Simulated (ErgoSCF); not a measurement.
# AlNH4 (AlH2(NH2)): a first try and a second

Aim: a single-point energy of AlNH4 (AlH2(NH2)) at PBE0/6-31G* (spherical functions).

Program for the calculation: ErgoSCF 3.8.

7 further runs of the same task are left out: 1 that didn't finish, 6 set aside as unsound or not needed.

## 1. Starting point

The species is AlNH4 (6 atoms), meant as a singlet with charge 0. As SMILES, `[H][Al]([H])[NH2]`. Geometry: a GFN2-xTB relaxation, a rough one for these elements and not checked as a minimum.

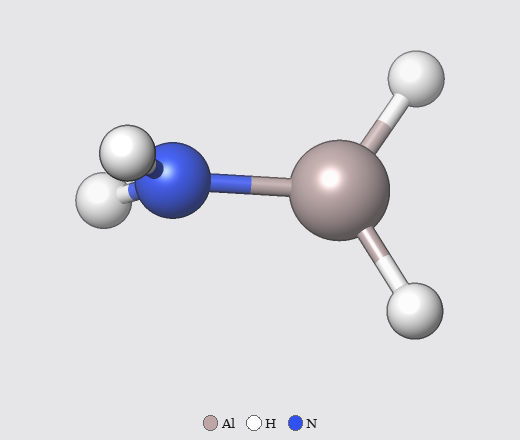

Viewed from a chosen angle; aluminium light grey, hydrogen white, nitrogen blue.

## 2. First attempt

geom.xyz reads:

```xyz
6
AlH4N
Al     0.411220     0.709780     0.004090
H      1.951140     0.754090     0.040220
H     -0.317540     2.068550    -0.020570
N     -0.477760    -0.827010    -0.006690
H     -0.803830    -1.337930    -0.819770
H      0.411220     0.709780     0.204090
```

Command:

```sh
$ ergo -m geom.xyz -e 'set_nthreads("env")' -e 'scf.output_mulliken_pop = 1' -e 'scf.max_number_of_iterations = 50' -e 'tmpdir = "."' -e 'basis = "6-31Gs"' -e 'run "PBE0"'
```

Standard output:

```text
[...]
INDF Weighted mixed functional:
[...]
INSC Energy   1 =       -128.09271209799
[...]
INDE PURIFICATION CONVERGED after 46 iterations
[...]
INDE PURIFICATION CONVERGED after 36 iterations
[...]
INDE PURIFICATION CONVERGED after 37 iterations
[...]
INDE PURIFICATION CONVERGED after 37 iterations
[...]
INDE E(LUMO) - E(HOMO) <=          0.10611299805 =          2.88748178944 eV
[...]
INSC Energy  22 =       -286.28430802884  ( diff     -0.000000000010573 )
[...]
RESC CONVERGED after  22 iterations.
RESC FINAL ENERGY:       -286.28430802884
[...]
INSC SCF: dipole_moment_x [atomic units] =       0.49415882
INSC SCF: dipole_moment_y [atomic units] =       0.85231534
INSC SCF: dipole_moment_z [atomic units] =      -0.45663999
[...]
```

Run time: 22 s. Hardware: 1 thread of Intel Xeon at 2.50GHz (Skylake/Cascade Lake), shared host; peak memory 0.27 GiB.

## 3. Diagnosis

It ran to the end. The result can't be trusted all the same.

What is wrong: two atoms lie on top of or far too near each other. As the program read them, the closest atoms are 0.20 Å apart, against 1.01 Å in the sound input.

## 4. The mended input

mol.xyz reads:

```xyz
6
AlH4N
Al     0.411220     0.709780     0.004090
H      1.951140     0.754090     0.040220
H     -0.317540     2.068550    -0.020570
N     -0.477760    -0.827010    -0.006690
H     -0.803830    -1.337930    -0.819770
H     -0.763230    -1.367490     0.802720
```

Command:

```sh
$ ergo -m mol.xyz -e 'set_nthreads(1)' -e 'scf.max_number_of_iterations = 150' -e 'basis = "6-31Gs"' -e 'scf.output_mulliken_pop = 1' -e 'tmpdir = "."' -e 'run "PBE0"'
```

Standard output:

```text
[...]
INDF Weighted mixed functional:
[...]
INSC Energy   1 =       -143.97554858212
[...]
INDE PURIFICATION CONVERGED after 45 iterations
[...]
INDE PURIFICATION CONVERGED after 27 iterations
[...]
INDE PURIFICATION CONVERGED after 32 iterations
[...]
INDE PURIFICATION CONVERGED after 32 iterations
[...]
INDE E(LUMO) - E(HOMO) <=          0.25433117901 =          6.92070397948 eV
[...]
INSC Energy  16 =       -299.37196246724  ( diff     -0.000000000000512 )
[...]
RESC CONVERGED after  16 iterations.
RESC FINAL ENERGY:       -299.37196246724
[...]
INSC SCF: dipole_moment_x [atomic units] =      -0.27358457
INSC SCF: dipole_moment_y [atomic units] =      -0.47058492
INSC SCF: dipole_moment_z [atomic units] =      -0.00284519
[...]
```

It took 15 s on 1 thread of Intel Xeon at 2.50GHz (Skylake/Cascade Lake), shared host; peak memory 0.27 GiB.

## 5. What came out

Level: PBE0/6-31G* (spherical functions).

| quantity | value |
| --- | --- |
| total energy | -299.37196 Eh |
| dipole moment | 1.38 D |

The first attempt's energy was +356.133 eV off this one. Mulliken charges run from -1.00 on N4 to +0.57 on Al1; they depend strongly on the basis.
